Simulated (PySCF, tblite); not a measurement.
# C7H6: bond homolysis, EPR parameters

What do calculations give for the bond homolysis, EPR parameters of C7H6 (`c1ccc2c(c1)C2`)?

Programs: tblite 0.8.0 and PySCF 2.14.0, with routines of our own; each step states its level. All values are computed. Atoms count from 0.

## 1. The system as given

13 atoms, charge 0, multiplicity 1; geometry from: start built from the parent or by distance geometry.

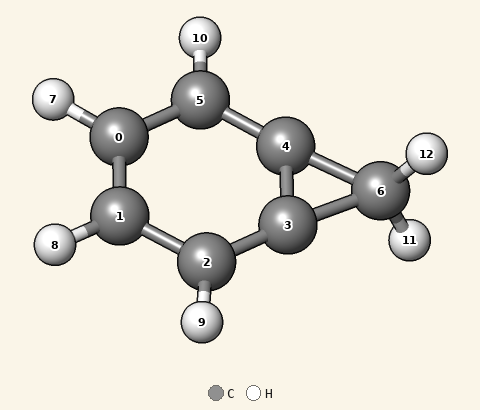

The starting geometry (carbon grey, hydrogen white).

## 2. Optimising the geometry with GFN2-xTB

Job settings and geometry (Å):

```
{"job": {"kind": "relax", "xc": "GFN2-xTB", "basis": "xTB"}, "charge": 0, "multiplicity": 1}
C     -1.553300     0.589200    -0.081200
C     -1.469800    -0.765300     0.127800
C     -0.210100    -1.409100     0.241400
C      0.898900    -0.606000     0.071700
C      0.793400     0.732000    -0.121000
C     -0.444900     1.381700    -0.231900
C      2.168000     0.152900    -0.064300
H     -2.513600     1.106300    -0.141200
H     -2.354100    -1.394900     0.264500
H     -0.219800    -2.459700     0.419300
H     -0.507000     2.452500    -0.408000
H      2.679900    -0.087000    -1.005400
H      2.723600     0.308400     0.892900
```

Command:

```sh
OMP_NUM_THREADS=1 python redox_run.py task.json out
```

The driver reads the jobs from task.json and runs them one after another.

The program printed:

```text
step      E/eV     max force
  0    -487.82068    2.894
  1    -487.93917    1.813
  2    -488.01097    0.712
  3    -488.05967    0.532
  4    -488.08181    0.407
  5    -488.08952    0.219
  6    -488.09404    0.195
  7    -488.09747    0.176
  8    -488.09934    0.136
  9    -488.10050    0.089
 10    -488.10133    0.078
 11    -488.10185    0.050
 12    -488.10214    0.043
 13    -488.10229    0.035
 14    -488.10237    0.025
 15    -488.10242    0.022
 16    -488.10248    0.023
 17    -488.10254    0.025
 18    -488.10259    0.019
 19    -488.10262    0.011
 20    -488.10263    0.008
```

Hardware: 1 thread of Arm Neoverse N1, shared host.

The steps of the relaxation:

```csv
step,energy from step 0 (eV),largest force (eV/Å)
0,0.0000,2.8940
1,-0.1185,1.8133
2,-0.1903,0.7124
3,-0.2390,0.5322
4,-0.2611,0.4070
5,-0.2688,0.2193
6,-0.2734,0.1952
7,-0.2768,0.1763
8,-0.2787,0.1356
9,-0.2798,0.0895
10,-0.2807,0.0784
11,-0.2812,0.0500
12,-0.2815,0.0429
13,-0.2816,0.0350
14,-0.2817,0.0245
15,-0.2817,0.0224
16,-0.2818,0.0230
17,-0.2819,0.0248
18,-0.2819,0.0189
19,-0.2819,0.0106
20,-0.2819,0.0081
```

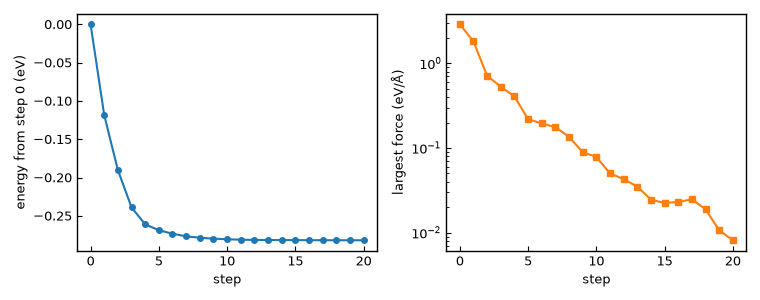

Energy and force, step by step.

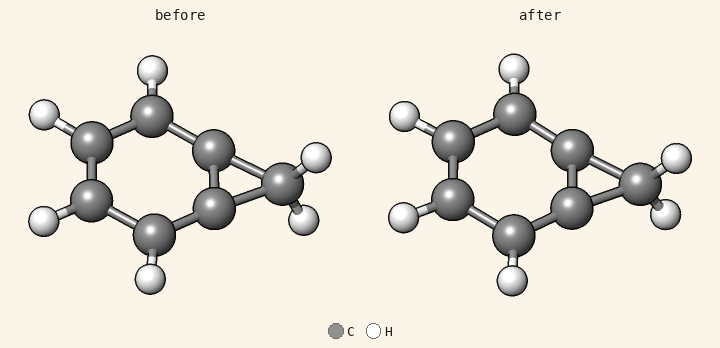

The geometry before (left) and after (right).

Distances of close pairs at the start and the end, largest changes first:

```csv
bond,before (Å),after (Å),change (Å)
C4–C5,1.403,1.355,-0.048
C0–C5,1.371,1.411,+0.040
C6–H12,1.118,1.085,-0.033
C2–C3,1.380,1.355,-0.025
C3–C4,1.356,1.380,+0.024
C2–H9,1.066,1.080,+0.015
C1–H8,1.094,1.081,-0.014
C6–H11,1.098,1.085,-0.013
```

The final coordinates are the input of the step that follows.

## 3. Vibrational analysis with GFN2-xTB

Job settings and geometry (Å):

```
{"job": {"kind": "ir", "xc": "GFN2-xTB", "basis": "xTB"}, "charge": 0, "multiplicity": 1}
C     -1.535862     0.596768    -0.081567
C     -1.454145    -0.764127     0.146952
C     -0.225285    -1.450247     0.247387
C      0.845361    -0.633901     0.094297
C      0.763603     0.723927    -0.136694
C     -0.397243     1.415526    -0.237256
C      2.121143     0.119024    -0.053415
H     -2.512449     1.054858    -0.144557
H     -2.368845    -1.329430     0.253845
H     -0.185234    -2.514345     0.428637
H     -0.484773     2.477052    -0.416605
H      2.698844    -0.000905    -0.963524
H      2.726109     0.306774     0.827044
```

The program printed:

```text
mode    cm-1     km/mol
  1     236.3      1.67
  2     316.0      0.19
  3     406.3      0.01
  4     466.9      5.78
  5     560.9      0.74
  6     631.4      0.00
  7     678.1      0.94
  8     756.7     20.91
  9     879.1      0.01
 10     885.4      0.00
 11     917.5      0.03
 12     942.1      9.24
 13     960.6      3.63
 14     976.8      0.00
 15     977.8      0.04
 16    1032.3      2.23
 17    1056.0      6.81
 18    1100.5      6.70
 19    1129.2      0.82
 20    1188.7      2.07
 21    1250.4      0.02
 22    1347.8      0.14
 23    1429.2      0.19
 24    1430.4      0.07
 25    1448.9      2.18
 26    1654.9      0.64
 27    1772.8      0.85
 28    3009.3     35.31
 29    3016.7     63.79
 30    3061.8     56.02
 31    3064.2      4.12
 32    3074.6     61.55
 33    3086.5     58.63
ZPE 267.643  H(298)-E 284.142  G(298)-E 194.006 kJ/mol  S 302.32 J/(mol K)
```

Which atoms move in the most intense modes:

```csv
cm⁻¹,km/mol,atoms
757,20.9,"H7 24 %, H8 24 %, H10 17 %, H9 17 %"
942,9.2,"C6 44 %, C2 18 %, C5 18 %"
1056,6.8,"H12 37 %, H11 37 %, C6 24 %"
3009,35.3,"H12 46 %, H11 44 %"
3017,63.8,"H11 49 %, H12 47 %"
3062,56.0,"H9 47 %, H10 31 %"
3075,61.5,"H8 41 %, H7 37 %"
3086,58.6,"H7 45 %, H8 41 %"
```

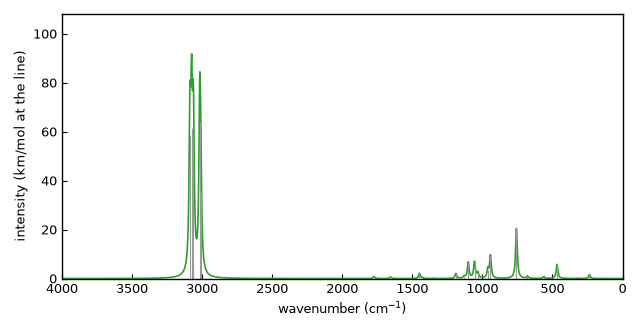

The infrared spectrum from these modes, unscaled. Lines are broadened to a width of 14 cm⁻¹ (Lorentzian).

## 4. Optimising the geometry at PBE0-D3(BJ)/def2-SVP

Settings changed since step 3:

```diff
@@ -1,2 +1,2 @@
-{"job": {"kind": "ir", "xc": "GFN2-xTB", "basis": "xTB"}, "charge": 0, "multiplicity": 1}
+{"job": {"xc": "PBE0", "basis": "def2-SVP", "d3": "d3bj", "grid": 1, "kind": "geom"}, "charge": 0, "multiplicity": 1}
 C     -1.535862     0.596768    -0.081567
```

The program printed:

```text
step   0  E = -269.75204495  max force = 0.029369
step   1  E = -269.75453415  max force = 0.003084
step   2  E = -269.75455957  max force = 0.000242
step   3  E = -269.75455962  max force = 0.000038
optimisation converged
```

Wall time 34 s (1 thread of Arm Neoverse N1, shared host).

Step by step:

```csv
step,energy from step 0 (eV),largest force component (eV/Å)
0,0.0000,1.5102
1,-0.0677,0.1586
2,-0.0684,0.0124
3,-0.0684,0.0020
```

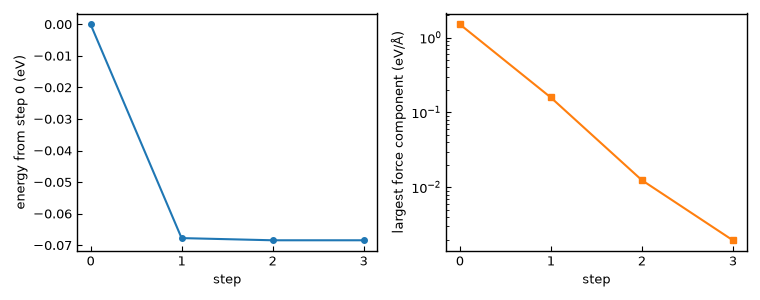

Energy and largest force along the relaxation.

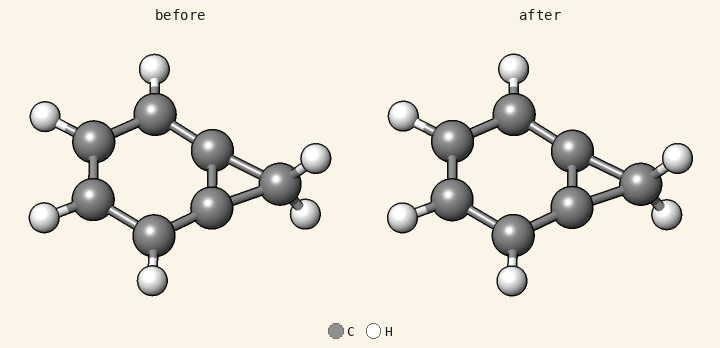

Before and after, at one scale.

Distances of close pairs at the start and the end, largest changes first:

```csv
bond,before (Å),after (Å),change (Å)
C3–C4,1.380,1.352,-0.028
C2–C3,1.355,1.378,+0.023
C4–C5,1.355,1.378,+0.023
C0–C1,1.382,1.401,+0.019
C6–H11,1.085,1.101,+0.016
C6–H12,1.085,1.101,+0.016
C5–H10,1.080,1.093,+0.013
C2–H9,1.080,1.093,+0.013
```

The final coordinates are the input of the step that follows.

```csv
at the end point,value
point group (found at 0.08 Å tolerance),C2v
"rotational constants (GHz, main isotopes)","5.536, 3.193, 2.053"
dipole moment (D),0.11
```

## 5. Single point (C7H6): M06-2X/def2-TZVP

Geometry: PBE0-D3(BJ)/def2-SVP.

Job settings and geometry (Å):

```
{"job": {"kind": "sp", "xc": "M06-2X", "basis": "def2-TZVP", "grid": 3}, "charge": 0, "multiplicity": 1}
C     -1.552901     0.603783    -0.081724
C     -1.468500    -0.774584     0.156246
C     -0.233938    -1.448531     0.253370
C      0.854374    -0.618590     0.092008
C      0.772716     0.710830    -0.137764
C     -0.408958     1.412205    -0.241293
C      2.142320     0.121576    -0.059503
H     -2.542780     1.063390    -0.145701
H     -2.395563    -1.342885     0.269477
H     -0.185298    -2.524562     0.438719
H     -0.491435     2.486090    -0.427016
H      2.733935    -0.001065    -0.979397
H      2.765757     0.312953     0.827030
```

The program printed:

```text
coarse grid: 51096 points
cycle   1  E = -270.2081677150  dE =  1.732e+00  |g| = 3.023e-01  |ddm| = 3.036e+00
cycle   2  E = -270.2237273610  dE = -1.556e-02  |g| = 2.045e-01  |ddm| = 5.875e-01
cycle   3  E = -270.2338096468  dE = -1.008e-02  |g| = 6.076e-02  |ddm| = 3.025e-01
cycle   4  E = -270.2346810391  dE = -8.714e-04  |g| = 1.415e-02  |ddm| = 6.302e-02
cycle   5  E = -270.2347272316  dE = -4.619e-05  |g| = 3.744e-03  |ddm| = 1.166e-02
cycle   6  E = -270.2347300252  dE = -2.794e-06  |g| = 1.836e-03  |ddm| = 4.125e-03
final grid: 157680 points
cycle   7  E = -270.2363861100  dE = -6.707e-06  |g| = 2.917e-03  |ddm| = 3.145e-02
cycle   8  E = -270.2363843665  dE =  1.744e-06  |g| = 3.829e-03  |ddm| = 5.463e-03
cycle   9  E = -270.2363883094  dE = -3.943e-06  |g| = 3.312e-04  |ddm| = 3.226e-03
cycle  10  E = -270.2363883348  dE = -2.537e-08  |g| = 8.597e-05  |ddm| = 3.104e-04
cycle  11  E = -270.2363883367  dE = -1.894e-09  |g| = 2.240e-05  |ddm| = 1.273e-04
converged SCF energy = -270.2363883367
```

Wall time 47 s (1 thread of Arm Neoverse N1, shared host); peak memory 0.75 GiB.

## 6. Relaxing the molecule with GFN2-xTB

This step treats C7H5 radical, labelled `[c]1cccc2c1C2` (the label fixes atoms and charge, not where charge and spin sit).

Job settings and geometry (Å):

```
{"job": {"kind": "relax", "xc": "GFN2-xTB", "basis": "xTB"}, "charge": 0, "multiplicity": 2}
C     -1.536700     0.597700    -0.087000
C     -1.479200    -0.765900     0.133200
C     -0.216500    -1.456100     0.256600
C      0.851900    -0.604000     0.071400
C      0.769500     0.707000    -0.126400
C     -0.420000     1.410500    -0.250100
C      2.142700     0.127400    -0.070500
H     -2.531300     1.072400    -0.140700
H     -2.386600    -1.349700     0.268200
H     -0.500800     2.483400    -0.421700
H      2.727000    -0.005000    -0.986300
H      2.757300     0.306200     0.826900
```

The program printed:

```text
step      E/eV     max force
  0    -471.49691    4.230
  1    -471.66102    2.575
  2    -471.75166    0.577
  3    -471.76706    0.353
  4    -471.77436    0.187
  5    -471.77618    0.095
  6    -471.77686    0.081
  7    -471.77735    0.067
  8    -471.77757    0.055
  9    -471.77771    0.033
 10    -471.77780    0.026
 11    -471.77786    0.019
 12    -471.77789    0.014
 13    -471.77791    0.012
 14    -471.77792    0.009
```

Hardware: 1 thread of Arm Neoverse N1, shared host.

Step by step:

```csv
step,energy from step 0 (eV),largest force (eV/Å)
0,0.0000,4.2302
1,-0.1641,2.5746
2,-0.2548,0.5773
3,-0.2702,0.3527
4,-0.2774,0.1870
5,-0.2793,0.0949
6,-0.2799,0.0811
7,-0.2804,0.0669
8,-0.2807,0.0550
9,-0.2808,0.0333
10,-0.2809,0.0265
11,-0.2809,0.0188
12,-0.2810,0.0142
13,-0.2810,0.0124
14,-0.2810,0.0087
```

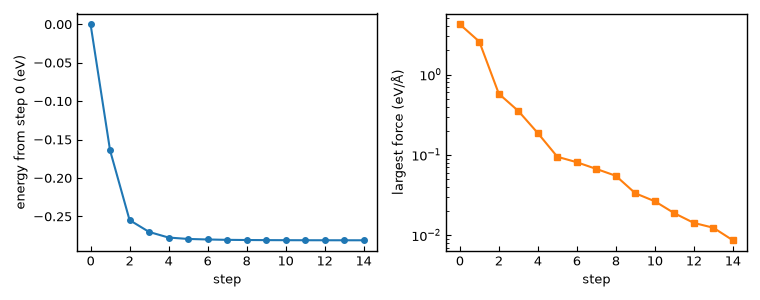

Energy and largest force along the relaxation.

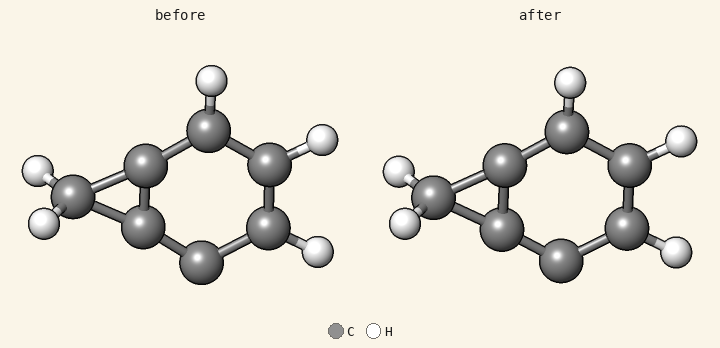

Before and after, at one scale.

Distances of close pairs at the start and the end, largest changes first:

```csv
bond,before (Å),after (Å),change (Å)
C3–C4,1.328,1.409,+0.080
C2–C3,1.379,1.327,-0.052
C1–C2,1.444,1.396,-0.048
C4–C5,1.387,1.350,-0.038
C0–H7,1.103,1.080,-0.023
C0–C5,1.391,1.411,+0.021
C6–H11,1.102,1.085,-0.017
C6–H10,1.094,1.085,-0.009
```

The end geometry stands in the next job.

## 7. Vibrational analysis with GFN2-xTB

Job settings and geometry (Å):

```
{"job": {"kind": "ir", "xc": "GFN2-xTB", "basis": "xTB"}, "charge": 0, "multiplicity": 2}
C     -1.549421     0.595517    -0.082410
C     -1.463718    -0.766575     0.148347
C     -0.221113    -1.397160     0.234033
C      0.864749    -0.648439     0.087664
C      0.775809     0.737776    -0.146714
C     -0.398193     1.396939    -0.239134
C      2.122347     0.120100    -0.064587
H     -2.522262     1.060590    -0.145552
H     -2.368669    -1.344863     0.262729
H     -0.486174     2.459002    -0.419350
H      2.696705     0.002662    -0.977656
H      2.727363     0.308250     0.816309
```

The program printed:

```text
mode    cm-1     km/mol
  1     221.8      1.80
  2     349.4      1.16
  3     363.7      0.02
  4     458.1      5.08
  5     558.3      2.49
  6     585.0      0.62
  7     662.7      0.72
  8     757.1     18.42
  9     852.3      0.01
 10     897.2      0.02
 11     911.2      1.71
 12     918.4     11.75
 13     975.0      0.11
 14     985.2      0.08
 15    1031.3      6.79
 16    1055.1      8.37
 17    1072.8      0.77
 18    1154.0      0.48
 19    1188.1      3.67
 20    1313.1      0.18
 21    1387.0      1.63
 22    1405.4      1.60
 23    1442.0      2.98
 24    1672.1      2.25
 25    1737.1      2.21
 26    3006.9     31.02
 27    3014.3     55.82
 28    3049.6     26.05
 29    3072.4     16.90
 30    3084.0     50.88
ZPE 234.353  H(298)-E 250.913  G(298)-E 157.357 kJ/mol  S 313.79 J/(mol K)
```

The strongest bands and the atoms that carry them (share of the mass-weighted mode):

```csv
cm⁻¹,km/mol,atoms
757,18.4,"H7 30 %, H9 29 %, H8 24 %"
918,11.8,"C6 37 %, C5 22 %, C4 16 %"
1055,8.4,"H11 36 %, H10 36 %, C6 21 %"
3007,31.0,"H11 47 %, H10 43 %"
3014,55.8,"H10 50 %, H11 46 %"
3050,26.1,H9 89 %
3072,16.9,"H8 54 %, H7 38 %"
3084,50.9,"H7 52 %, H8 39 %"
```

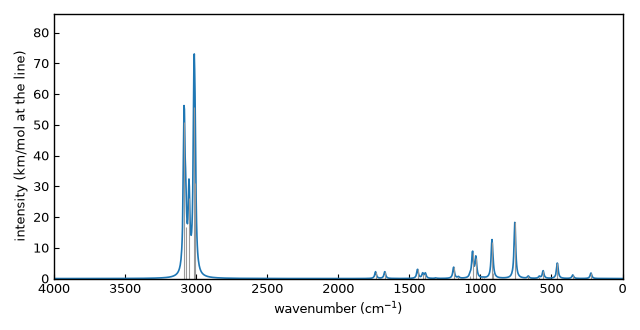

The infrared spectrum from these modes, unscaled. Lines are broadened to a width of 14 cm⁻¹ (Lorentzian).

## 8. Geometry optimisation at PBE0-D3(BJ)/def2-SVP

This step treats C₇H₅ radical, labelled `[c]1cccc2c1C2` (the label fixes atoms and charge, not where charge and spin sit).

Settings changed since step 7:

```diff
@@ -1,2 +1,2 @@
-{"job": {"kind": "ir", "xc": "GFN2-xTB", "basis": "xTB"}, "charge": 0, "multiplicity": 2}
+{"job": {"xc": "PBE0", "basis": "def2-SVP", "d3": "d3bj", "grid": 1, "kind": "geom"}, "charge": 0, "multiplicity": 2}
 C     -1.549421     0.595517    -0.082410
```

The program printed:

```text
step   0  E = -269.06871529  max force = 0.033883
step   1  E = -269.07167062  max force = 0.007225
step   2  E = -269.07175714  max force = 0.001120
step   3  E = -269.07175867  max force = 0.000282
optimisation converged
```

Wall time 53 s (1 thread of Arm Neoverse N1, shared host).

Step by step:

```csv
step,energy from step 0 (eV),largest force component (eV/Å)
0,0.0000,1.7423
1,-0.0804,0.3715
2,-0.0828,0.0576
3,-0.0828,0.0145
```

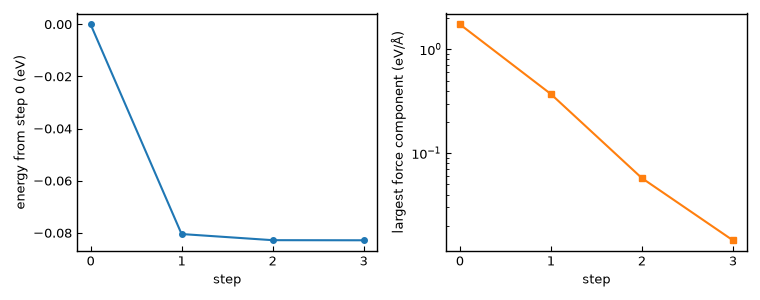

Energy and force, step by step.

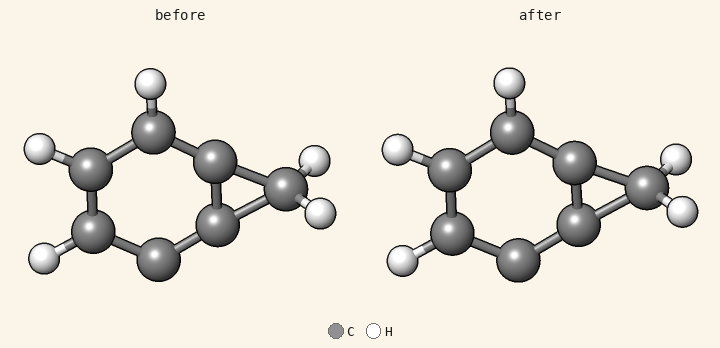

The geometry before (left) and after (right).

Distances of close pairs at the start and the end, largest changes first:

```csv
bond,before (Å),after (Å),change (Å)
C3–C4,1.409,1.370,-0.038
C4–C5,1.350,1.375,+0.026
C2–C3,1.327,1.353,+0.025
C0–C1,1.384,1.404,+0.020
C6–H10,1.085,1.100,+0.015
C6–H11,1.085,1.100,+0.015
C1–H8,1.080,1.093,+0.013
C0–H7,1.080,1.093,+0.013
```

The end geometry stands in the next job.

```csv
at the end point,value
point group (found at 0.08 Å tolerance),Cs
"rotational constants (GHz, main isotopes)","6.122, 3.163, 2.115"
dipole moment (D),1.21
⟨S²⟩,0.761
```

## 9. Single point (C₇H₅ radical, [c]1cccc2c1C2): M06-2X/def2-TZVP

Geometry: PBE0-D3(BJ)/def2-SVP.

Job settings and geometry (Å):

```
{"job": {"kind": "sp", "xc": "M06-2X", "basis": "def2-TZVP", "grid": 3}, "charge": 0, "multiplicity": 2}
C     -1.564550     0.589329    -0.077900
C     -1.475637    -0.790122     0.167551
C     -0.220586    -1.394463     0.250532
C      0.886944    -0.634615     0.091469
C      0.772980     0.709477    -0.149700
C     -0.416650     1.392222    -0.246959
C      2.145278     0.144581    -0.077505
H     -2.554166     1.050306    -0.139834
H     -2.392207    -1.373535     0.290432
H     -0.500090     2.464859    -0.437694
H      2.728759     0.022722    -1.002316
H      2.768438     0.348757     0.805992
```

The program printed:

```text
coarse grid: 48624 points
cycle   1  E = -269.5179298625  dE =  1.777e+00  |g| = 1.989e-01  |ddm| = 2.165e+00
cycle   2  E = -269.5378185118  dE = -1.989e-02  |g| = 1.403e-01  |ddm| = 4.858e-01
cycle   3  E = -269.5472576820  dE = -9.439e-03  |g| = 6.792e-02  |ddm| = 2.409e-01
cycle   4  E = -269.5502862622  dE = -3.029e-03  |g| = 3.248e-02  |ddm| = 8.278e-02
cycle   5  E = -269.5510349844  dE = -7.487e-04  |g| = 1.011e-02  |ddm| = 4.645e-02
cycle   6  E = -269.5513107114  dE = -2.757e-04  |g| = 5.701e-03  |ddm| = 3.894e-02
cycle   7  E = -269.5513621907  dE = -5.148e-05  |g| = 2.467e-03  |ddm| = 1.884e-02
cycle   8  E = -269.5513709488  dE = -8.758e-06  |g| = 1.240e-03  |ddm| = 8.727e-03
final grid: 147872 points
cycle   9  E = -269.5529531243  dE = -8.444e-06  |g| = 1.810e-03  |ddm| = 2.412e-02
cycle  10  E = -269.5529520233  dE =  1.101e-06  |g| = 2.458e-03  |ddm| = 4.052e-03
cycle  11  E = -269.5529552075  dE = -3.184e-06  |g| = 2.599e-04  |ddm| = 2.070e-03
cycle  12  E = -269.5529553515  dE = -1.440e-07  |g| = 1.947e-04  |ddm| = 7.561e-04
cycle  13  E = -269.5529554214  dE = -6.990e-08  |g| = 8.776e-05  |ddm| = 4.432e-04
cycle  14  E = -269.5529554584  dE = -3.701e-08  |g| = 3.684e-05  |ddm| = 5.352e-04
cycle  15  E = -269.5529554612  dE = -2.775e-09  |g| = 1.512e-05  |ddm| = 1.440e-04
converged SCF energy = -269.5529554612
```

Wall time 1.8 min (1 thread of Arm Neoverse N1, shared host); peak memory 0.85 GiB.

(Part 1 of 3 ends here.)
